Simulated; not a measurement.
# ClHMg···NH3···NH3: what the fields show

```xyz
11

Mg   -0.9482   -2.0242   -0.9854
H    -0.1571   -0.8701   -1.9826
Cl   -1.9751   -3.8947   -0.3643
H     0.2812    0.5707    1.1976
N     0.0200   -0.2485    1.7490
H     0.4019    0.8618   -1.3544
N     0.6297    1.6911   -0.7969
H    -0.7207    0.0323    2.3855
H     0.8183   -0.5118    2.3223
H     0.0555    2.4566   -1.1526
H     1.5947    1.9365   -1.0184
```

Not at a stationary point (largest force 0.6 eV/Å).

The calculation used an electronic-structure code, UKS B3LYP/6-31G*.

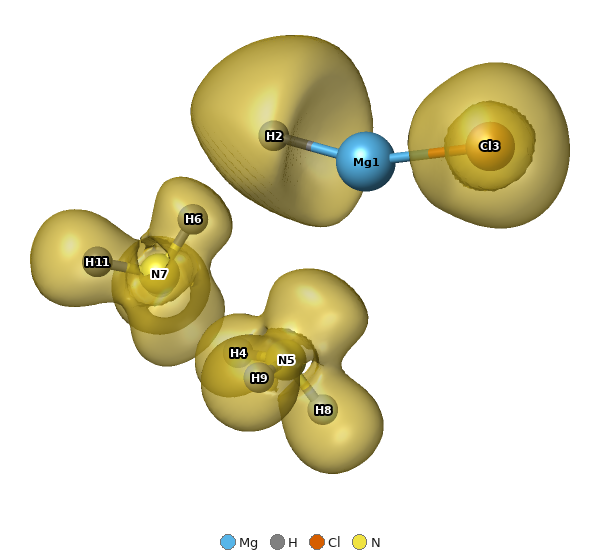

Figure 1. Isosurface of the ELF at 0.75 (yellow), seen at a tilt. Core shells and regions of very low density are left out.

Where are the electrons localised?

Answer. The surface consists of one region around a hydrogen nucleus, one region wrapped around Cl (its valence shell) and two joined regions spread over several atoms (H, N), in which their bonds and any lone pairs are merged. Along the contacts the grid gives the following. H2···H6 (1.93 Å): the ELF dips to about 0.05 between them. Mg–Cl (2.22 Å): the ELF peaks at about 0.85 in the valence shell of Cl, 0.9 Å from its nucleus, and falls to about 0.05 next to Mg (a closed-shell, largely ionic contact).

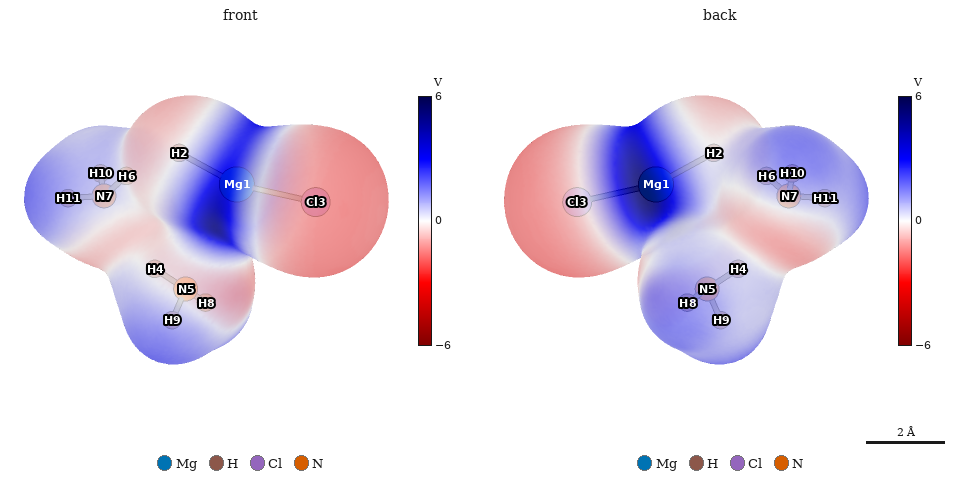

Figure 2. The molecular electrostatic potential painted on the density surface at 0.002 e/bohr³, seen from the front and from behind; the colour scale runs from red (negative) to blue (positive).

Which sites attract a positive test charge, and which a negative one?

Answer. A positive charge is drawn to the negative regions and a negative charge to the positive ones. The most negative region (about −1.3 V) lies over Cl3, the most positive (about +5.1 V) over Mg1.

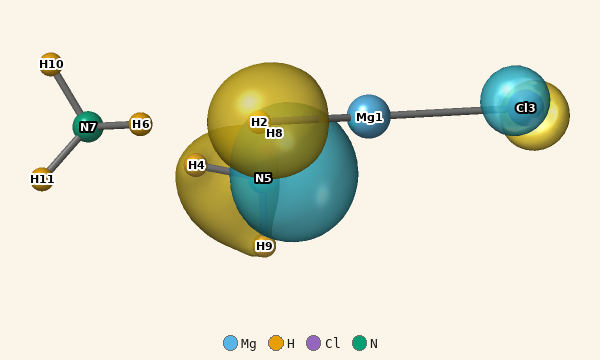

Figure 3. The HOMO−1 at ±0.15 Å⁻³ᐟ² (yellow and cyan are the two phases), seen from one side.

Where does this orbital lie, and at what energy?

Answer. Its weight (Hirshfeld) is mainly on N5 (about 55 %), H2 (about 15 %), Mg1 (about 10 %) and Cl3 (about 10 %). Its energy is −7.35 eV.

The B3LYP/6-31G* relaxation behind this (11 atoms in its input) took 19 s on 2 threads of AMD EPYC 9R14 (Zen 4), with a peak memory of 0.25 GiB. Launch command: `dft run input.yaml --threads 2 --pin off --max-ram 3072MiB --backend cpu --events-out ev --progress --plain --runs-dir out`. The host was shared with other jobs. The program was a development build.
